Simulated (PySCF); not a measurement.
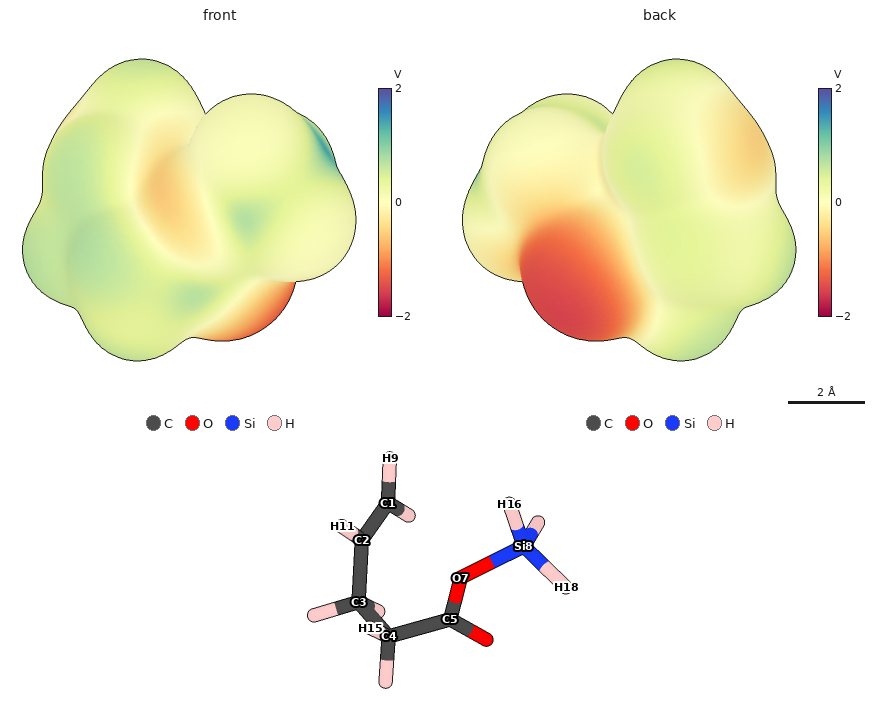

Figure. C$_{5}$H$_{10}$O$_{2}$Si. The electrostatic potential painted on the density surface at 0.001 e/bohr³, seen from the front and from behind; the colour scale runs from red (negative) to blue (positive). The bare structure is drawn below in the same view.

Geometry: GFN2-xTB.

Method: CAM-B3LYP/def2-SVPD, SCF density, gas phase (PySCF).

The calculation's input:

```
{"job": {"kind": "uv", "xc": "CAM-B3LYP", "basis": "def2-SVPD", "nstates": 8, "ntriplets": 3}, "charge": 0, "multiplicity": 1}
C     -1.538391     1.449007    -0.787789
C     -1.613553     0.576280     0.198571
C     -1.615212    -0.908238     0.011851
C     -0.381615    -1.550388     0.674421
C      0.853226    -0.988414     0.015748
O      1.350276    -1.423224    -0.988881
O      1.328181     0.082149     0.635266
Si     2.580881     0.985390     0.020570
H     -1.529661     2.511069    -0.612023
H     -1.487092     1.134273    -1.817546
H     -1.657499     0.913097     1.226147
H     -2.511682    -1.336216     0.468824
H     -1.616834    -1.152374    -1.051894
H     -0.406578    -2.630316     0.526717
H     -0.363405    -1.315851     1.738871
H      2.602057     2.016730     1.047830
H      2.209489     1.473708    -1.301028
H      3.788655     0.169635    -0.017314
```

Command:

```sh
OMP_NUM_THREADS=1 python probes_run.py task.json out
```

> Which sites attract a positive test charge, and which a negative one?

A positive charge is drawn to the negative regions and a negative charge to the positive ones. The most negative region (about −1.5 V, or −35 kcal/mol for a unit charge) lies over O6, the most positive (about +1.2 V, or +28 kcal/mol for a unit charge) over Si8. O6 is a likely acceptor of a hydrogen bond.

> How polar is the molecule by this calculation?

Its dipole moment is 1.99 D.

Timing: the TDDFT CAM-B3LYP/def2-SVPD run behind this (18 atoms in its input) needed 3.3 min (wall time) on one thread of Intel Xeon at 2.5 GHz, with a peak memory of 1.2 GiB. The host was shared with other jobs.
